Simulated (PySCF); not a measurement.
# C$_{6}$H$_{6}$Si$_{3}$: NMR shielding calculation

The run: NMR shielding calculation of C$_{6}$H$_{6}$Si$_{3}$. Method and program: GIAO B3LYP/pcSseg-1 NMR shielding, non-relativistic, IEF-PCM methanol (PySCF 2.14.0).

The geometry comes from this level: GFN2-xTB. Figures and captions count atoms from 1; the log counts them from 0 in places.

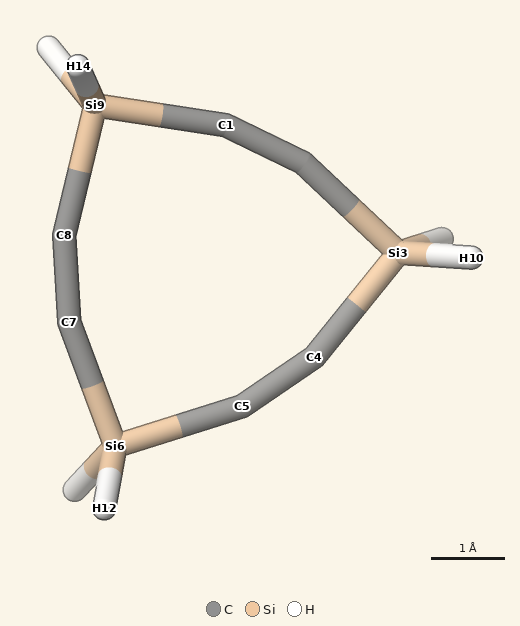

Fig. 1: The structure (stick view, seen at a tilt; atoms are numbered from 1 in the order of the input). Bond lengths as drawn: C–C 1.21 Å, C–Si 1.85 Å and H–Si 1.47 Å.

Results in brief:

| quantity | value |
| --- | --- |
| outcome | converged |
| total energy | −1100.597216 hartree |
| HOMO | −7.80 eV |
| LUMO | −1.01 eV |
| dipole moment | 0.00 D |
| isotropic shielding, C | 73.9 ppm |
| isotropic shielding, Si | 421.6 to 421.6 ppm |
| isotropic shielding, H | 26.9 ppm |
| hardware | 1 CPU thread, shared host |
| wall time | 40 s |
| peak memory | 1.1 GiB |

The input:
```
{"job": {"xc": "B3LYP", "basis": "pcSseg-1", "solvent": "methanol", "kind": "nmr", "pop": false}, "charge": 0, "multiplicity": 1}
C      0.196345    -0.106798    -1.880673
C     -0.542637    -1.047329    -1.675324
Si    -1.249775    -2.640751    -1.044727
C      0.241611    -3.048352    -0.022101
C      1.330557    -3.002351     0.511650
Si     3.021401    -2.463341     1.047212
C      2.980872    -0.900016     0.051766
C      2.629317    -0.004094    -0.687599
Si     1.645041     1.049578    -1.852699
H     -1.471932    -3.614949    -2.118731
H     -2.447341    -2.431278    -0.223736
H      4.068334    -3.385460     0.593650
H      3.091778    -2.203279     2.489282
H      2.284993     1.172667    -3.167062
H      1.305331     2.353257    -1.271863
```

The first line tells a small driver script what to run in PySCF; the rest is the geometry in Å.

Launched with:
```bash
OMP_NUM_THREADS=1 python <driver script> task.json out
```

What the program printed:
```
coarse grid: 15112 points
cycle   1  E = -1100.4279223217  dE =  9.585e-01  |g| = 6.307e-01  |ddm| = 3.981e+00
cycle   2  E = -1100.3960837317  dE =  3.184e-02  |g| = 6.986e-01  |ddm| = 1.504e+00
cycle   3  E = -1100.5311755428  dE = -1.351e-01  |g| = 3.448e-02  |ddm| = 8.354e-01
cycle   4  E = -1100.5315674102  dE = -3.919e-04  |g| = 7.982e-03  |ddm| = 6.808e-02
cycle   5  E = -1100.5315847941  dE = -1.738e-05  |g| = 2.254e-03  |ddm| = 1.128e-02
cycle   6  E = -1100.5315852475  dE = -4.534e-07  |g| = 1.756e-03  |ddm| = 3.050e-03
final grid: 135264 points
cycle   7  E = -1100.5972089316  dE = -1.095e-05  |g| = 5.110e-03  |ddm| = 1.880e-02
cycle   8  E = -1100.5971831662  dE =  2.577e-05  |g| = 1.121e-02  |ddm| = 1.198e-02
cycle   9  E = -1100.5972153062  dE = -3.214e-05  |g| = 1.292e-03  |ddm| = 8.245e-03
cycle  10  E = -1100.5972157483  dE = -4.422e-07  |g| = 1.890e-04  |ddm| = 1.387e-03
cycle  11  E = -1100.5972157574  dE = -9.089e-09  |g| = 2.117e-05  |ddm| = 2.409e-04
cycle  12  E = -1100.5972157575  dE = -6.662e-11  |g| = 1.194e-05  |ddm| = 3.673e-05
```

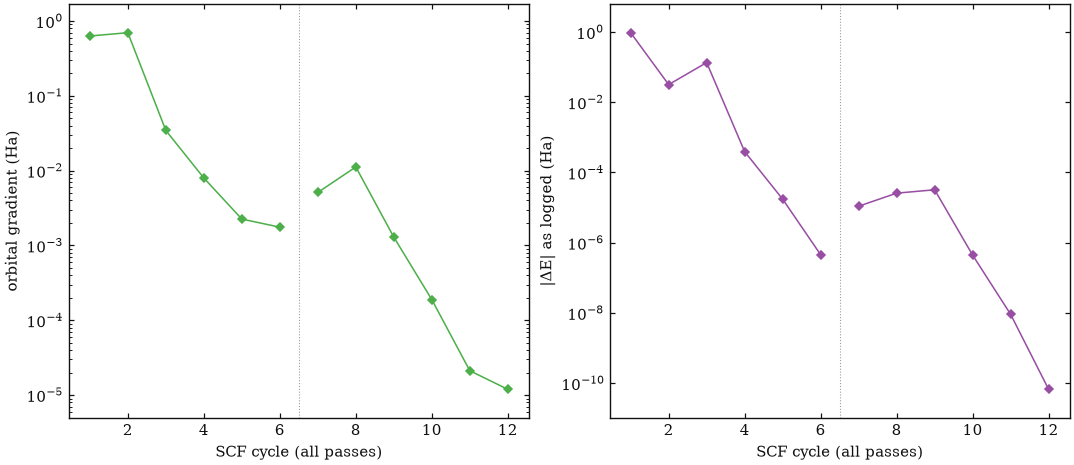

Fig. 2: Convergence of the self-consistent field: orbital gradient and size of the energy change against the SCF cycle. The dotted line marks the change from a coarse to the final integration grid. The first 6 cycles use a coarse grid, the final grid takes over at cycle 7, and the field converges after 12 cycles in all.

```
converged SCF energy = -1100.5972157575

GIAO shielding tensors (ppm)
atom      isotropic    diamagn.    paramagn.     s11        s22        s33       span
  0 C       73.904     271.627    -197.723    -35.674      9.056    248.328    284.002
  1 C       73.863     271.951    -198.088    -35.741      8.960    248.369    284.110
  2 Si     421.550     883.165    -461.615    412.473    418.956    433.222     20.748
  3 C       73.877     273.042    -199.165    -35.676      8.941    248.364    284.040
  4 C       73.885     273.596    -199.710    -35.716      9.049    248.322    284.038
  5 Si     421.589     883.124    -461.535    412.550    419.005    433.212     20.662
  6 C       73.861     273.409    -199.548    -35.765      8.989    248.358    284.122
  7 C       73.863     272.444    -198.581    -35.768      8.988    248.368    284.136
  8 Si     421.604     883.161    -461.556    412.479    419.115    433.219     20.739
  9 H       26.881      27.932      -1.051     23.448     24.444     32.751      9.303
 10 H       26.881      30.995      -4.114     23.450     24.444     32.747      9.297
 11 H       26.880      27.256      -0.376     23.448     24.445     32.748      9.300
 12 H       26.880      30.310      -3.430     23.447     24.445     32.749      9.302
 13 H       26.879      28.161      -1.282     23.447     24.443     32.747      9.301
 14 H       26.878      31.219      -4.340     23.447     24.443     32.745      9.298
```

Hardware: one thread of Intel Xeon Platinum 8259CL. The machine was shared with other jobs.
